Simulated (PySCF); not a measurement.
Frequency calculation of BH₅O₃

System: BH₅O₃.
Method: RKS PBE0-D4/def2-TZVP, density fitting (PySCF 2.14.0).

The geometry is a transition state. The reaction was set up to form B1–H6 and O2–H5 and to break B1–O2 and H5–H6 (atoms counted from 1 in the order of the input); sticks are drawn by distance alone. The geometry comes from this level: PBE0-D4/def2-TZVP.

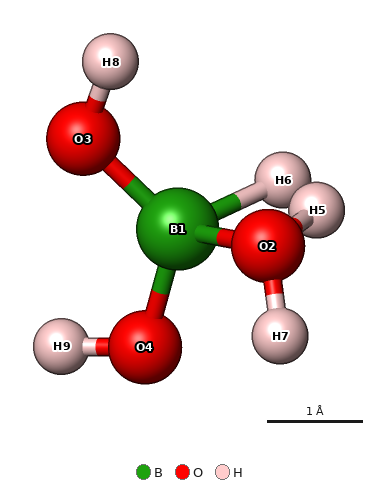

The structure (ball-and-stick view, seen at a tilt; atoms are numbered from 1 in the order of the input). Bond lengths as drawn: B–H 1.42 Å, B–O 1.38 to 1.59 Å and H–O 0.96 to 1.20 Å.

**Input**
```python
import json, numpy as np
from pyscf import gto, scf, dft, mp, cc
EV, BOHR = 27.211386245988, 0.529177210903
mol = gto.M(atom="""
B -0.198341 -0.102220 0.032967
O 1.236938 0.494487 -0.298825
O -0.445094 -1.367803 -0.464360
O -1.163076 0.876917 -0.147044
H 0.977724 0.316379 0.857417
H 0.180706 -0.155016 1.395505
H 1.116407 1.416642 -0.559538
H 0.287724 -1.977530 -0.372986
H -1.992887 0.498143 -0.443236
""", basis="def2-tzvp", charge=0, spin=0, max_memory=8670, verbose=0)
def mean_field(mol, dm=None):
    mf = dft.RKS(mol, xc="pbe0").density_fit()
    mf.conv_tol = 1e-9; mf.grids.level = 4
    mf.kernel(dm0=dm)
    if not mf.converged: mf = mf.newton().run(mf.mo_coeff, mf.mo_occ)
    assert mf.converged
    return mf
def d4(mol):
    from pyscf.dispersion.dftd4 import DFTD4Dispersion
    real = gto.M(atom=[(mol.atom_pure_symbol(i), mol.atom_coord(i)) for i in range(9)], unit='B', charge=mol.charge, spin=None, basis='def2-svp', verbose=0)
    r = DFTD4Dispersion(real, xc="pbe0", atm=True).get_dispersion(grad=True); return r["energy"], r["gradient"]
def energy_and_gradient(mol, dm=None):
    mf = mean_field(mol, dm); e, g = d4(mol)
    return mf, (mf.e_tot + e) * EV, (mf.nuc_grad_method().kernel()[:9] + g) * EV / BOHR
out = {}
from pyscf.hessian import thermo
mf = mean_field(mol); n = mol.natm; h = mf.Hessian().kernel(); x0 = mol.atom_coords()
for i in range(n):
    for a in range(3):
        g = []
        for s in (1, -1):
            x = x0.copy(); x[i, a] += s * 0.005; g.append(d4(mol.set_geom_(x, unit='B', inplace=False))[1])
        h[i, :, a, :] += (g[0] - g[1]) / 0.01
for i in range(n): h[i, i] -= h[i].sum(0)  # translational sum rule: the analytic Hessian lacks the grid's response
w = thermo.harmonic_analysis(mol, h, imaginary_freq=False)['freq_wavenumber']; r = w[w > 0] * 1.239842e-4; T = [298.15, 498.15, 698.15, 898.15]
print("Vibrations: " + " ".join(f"{a:.2f}" for a in w) + f" cm⁻¹, zero-point energy {r.sum() / 2:.6f} eV")
A = [r.sum() / 2 + 8.617333e-5 * t * np.log(1 - np.exp(-r / 8.617333e-5 / t)).sum() for t in T]
out.update(energy=(mf.e_tot + d4(mol)[0]) * EV, converged=True, hessian=(h.transpose(0, 2, 1, 3).reshape(3 * n, -1) * EV / BOHR**2).round(5).tolist(), temperatures=T, free_energy=A)
out['s2'] = mf.spin_square()[0]; out['nelec'] = mol.nelec
print(f"Total energy {out['energy']:.6f} eV, <S^2> {out['s2']:.4f}")
json.dump(out, open("out.json", "w"), default=float)
```

Run on 4 threads of Arm Neoverse V1, 23 GiB of memory available, shared host.

Launch command:
```bash
OMP_NUM_THREADS=4 python run.py
```

**Output**
```
Vibrations: -1401.34 188.18 344.38 354.86 410.87 470.53 553.12 814.17 897.64 927.53 961.12 1001.03 1064.49 1209.36 1368.00 1439.85 1867.04 2030.91 3819.18 3909.52 3924.51 cm⁻¹, zero-point energy 1.708273 eV
Total energy -6895.915630 eV, <S^2> 0.0000
```

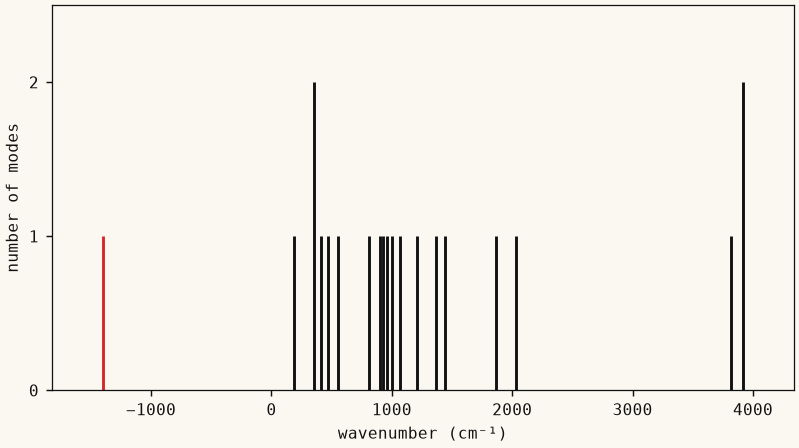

Harmonic vibrational wavenumbers from the force constants; neighbouring modes closer than 24 cm⁻¹ are counted in one stick, and imaginary ones are drawn at negative wavenumbers. 21 modes from 1401i to 3924 cm⁻¹, 1 imaginary beyond 8i (1401i cm⁻¹): a first-order saddle point, if the geometry is stationary.

**Key numbers**

- outcome: converged
- total energy: −6895.9156 eV
- wall time: 3.6 min (CPU time 13 min)
- peak memory: 2 GiB
